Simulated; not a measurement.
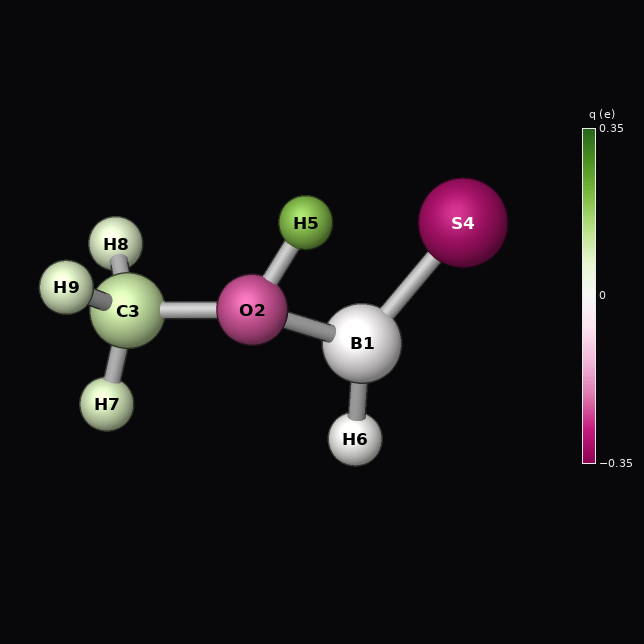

Atoms are coloured by their Mulliken charges. Geometry: start. Properties computed with RKS PBE0-D4/def2-SVP.

Give the Mulliken charges atom by atom.

```json
{"atom": "B1", "value (e)": "−0.01"}
{"atom": "O2", "value (e)": "−0.23"}
{"atom": "C3", "value (e)": "0.11"}
{"atom": "S4", "value (e)": "−0.31"}
{"atom": "H5", "value (e)": "0.20"}
{"atom": "H6", "value (e)": "0.01"}
{"atom": "H7", "value (e)": "0.08"}
{"atom": "H8", "value (e)": "0.07"}
{"atom": "H9", "value (e)": "0.08"}
```

Mulliken values depend strongly on the basis set and can even reverse the polarity of a bond.

Run time: the PBE0-D4/def2-SVP run behind this (9 atoms in its input) took 37 s of wall time on 4 threads of Arm Neoverse V1. The host was shared, so the time is rough. The program was a development build.
